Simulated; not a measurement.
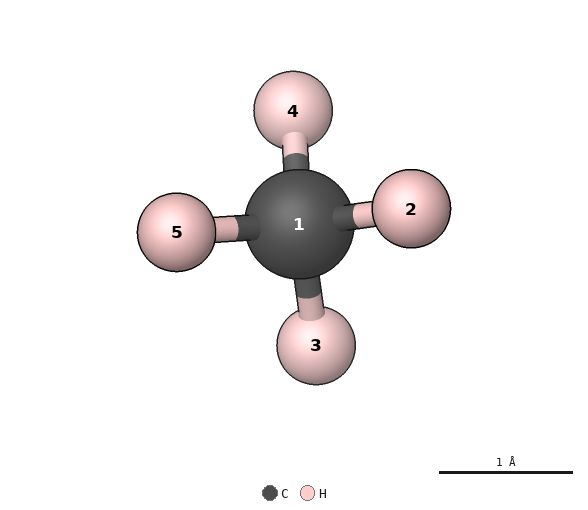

The geometry was computed by an optimisation with PBE0-D4/def2-TZVP.

Give these bond angles: H2–C1–H3.

```
   angle  degrees
H2–C1–H3    109.5
```

Cost: the PBE0-D4/def2-TZVP relaxation behind this (5 atoms in its input) took 0.55 s on 4 threads of AMD EPYC 7R13. The host was shared, so the time is rough. The program was a development build.
